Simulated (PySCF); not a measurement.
```yaml
atoms:
  - { symbol: C, position_ang: [2.8317, 1.9938, 0.8636] }
  - { symbol: C, position_ang: [3.4560, 0.8053, 0.9236] }
  - { symbol: C, position_ang: [2.8464, -0.4322, 0.6007] }
  - { symbol: C, position_ang: [2.3203, -1.4988, 0.3236] }
  - { symbol: C, position_ang: [1.6976, -2.7223, 0.0012] }
  - { symbol: C, position_ang: [0.3941, -2.8427, -0.3627] }
  - { symbol: C, position_ang: [-0.5098, -1.7602, -0.4608] }
  - { symbol: C, position_ang: [-1.2805, -0.8215, -0.5440] }
  - { symbol: C, position_ang: [-2.1709, 0.3347, -0.6102] }
  - { symbol: C, position_ang: [-1.3815, 1.6368, -0.4482] }
  - { symbol: C, position_ang: [-3.2985, 0.2235, 0.4208] }
  - { symbol: H, position_ang: [3.3573, 2.9144, 1.1269] }
  - { symbol: H, position_ang: [1.7869, 2.0708, 0.5515] }
  - { symbol: H, position_ang: [4.5056, 0.7641, 1.2397] }
  - { symbol: H, position_ang: [2.3110, -3.6281, 0.0478] }
  - { symbol: H, position_ang: [0.0125, -3.8423, -0.5963] }
  - { symbol: H, position_ang: [-2.6313, 0.3346, -1.6158] }
  - { symbol: H, position_ang: [-0.5816, 1.7128, -1.1986] }
  - { symbol: H, position_ang: [-0.9180, 1.6812, 0.5496] }
  - { symbol: H, position_ang: [-2.0473, 2.5063, -0.5584] }
  - { symbol: H, position_ang: [-3.8721, -0.7047, 0.2863] }
  - { symbol: H, position_ang: [-2.8888, 0.2253, 1.4424] }
  - { symbol: H, position_ang: [-3.9890, 1.0754, 0.3247] }
```

Geometry: PBE0-D3(BJ)/def2-SVP.

All numbers below come from PySCF 2.14.0, PBE0/def2-SVPD, SCF density, gas phase.

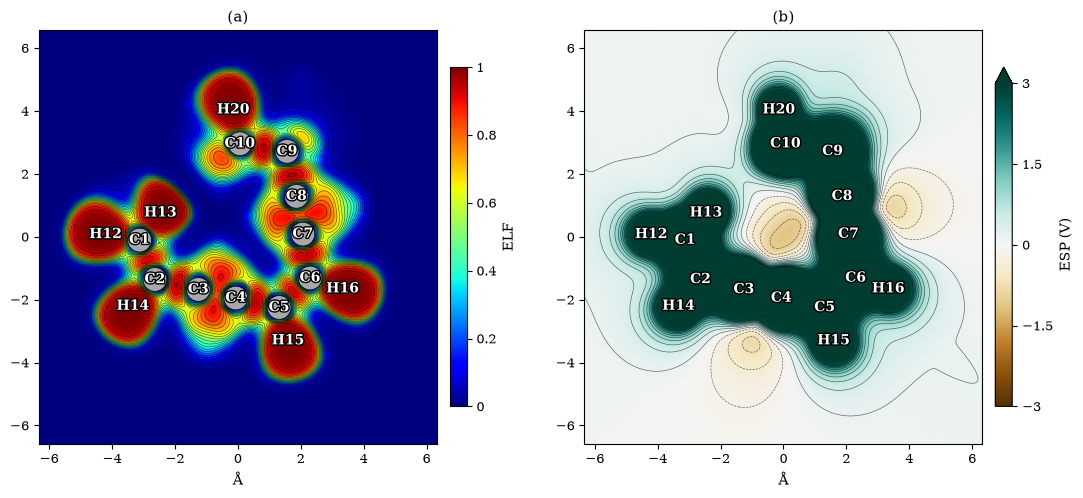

C11H12. (a) ELF; (b) electrostatic potential on the plane of atoms C5, C6 and H16. Grey discs cover the atomic cores in the ELF map.

**Interpret the plot.**

The section cuts through C and H sites.
C–C (1.22 Å): the ELF peaks at about 0.85 between the atoms; a short, multiple covalent bond.
C–H (1.09 Å): the ELF climbs to about 1 towards the hydrogen, as it does in any bond to H (a covalent bond by its length).
C–C (1.34 Å): the ELF peaks at about 0.95 between the atoms: a multiple bond.
C–C (1.41 Å): the ELF peaks at about 0.95 between the atoms (localised, covalent bonding).
Outside the dense part of the molecule the potential is most negative (−1.1 V) near C7.

Timing: the TDDFT PBE0/def2-SVPD run behind this (23 atoms in its input) took 82 s of wall time on 2 threads of Intel Xeon Platinum 8259CL, with a peak memory of 1.8 GiB. The host was shared, so the time is rough.
